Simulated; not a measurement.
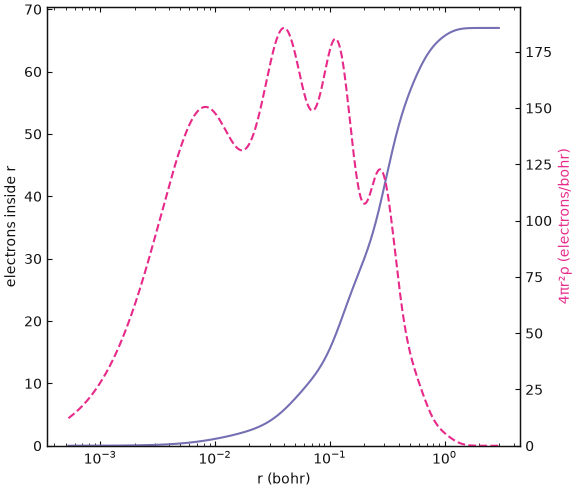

The americium ion Am²⁸⁺ in the configuration [Xe] 4f11 6s2 (open shells shared over both j by 2j + 1). Method: Dirac Kohn-Sham, PBE, spin-unpolarised, spherical densities, point nucleus; computed with the in-house radial solver.

The plot shows the number of electrons inside radius r (solid) and the radial density 4πr²ρ (dashed).

### Read the plot.

The count levels off at 67 electrons. Half of them lie within 0.232 bohr, 90 % within 0.601 bohr and 99 % within 1.14 bohr. The radial density has minima at 0.0172, 0.0709 and 0.200 bohr, where the count stands at 2.1, 10.9 and 30.1; these part the shells that the density resolves.

The run behind this needed 0.21 s of wall time on one thread (processor not recorded).
